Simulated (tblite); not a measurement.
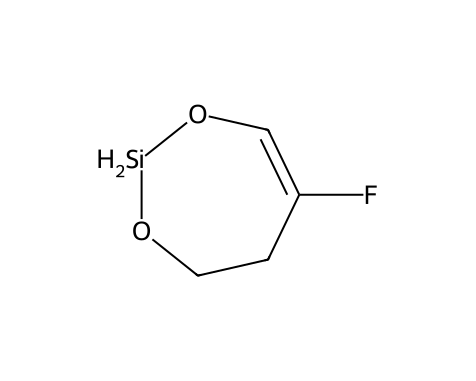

Source: calculation with tblite.

### Give its SMILES.

FC1=CO[SiH2]OCC1

### Give the formula, hydrogens included.

C4H7FO2Si.

### An optimisation with GFN2-xTB gave a structure of which point group?

C1.

Cost: the GFN2-xTB harmonic vibrations run behind this (15 atoms in its input) took 0.8 s of wall time on one thread of Arm Neoverse N1, with a peak memory of 0.18 GiB. The host was shared, so the time is rough.
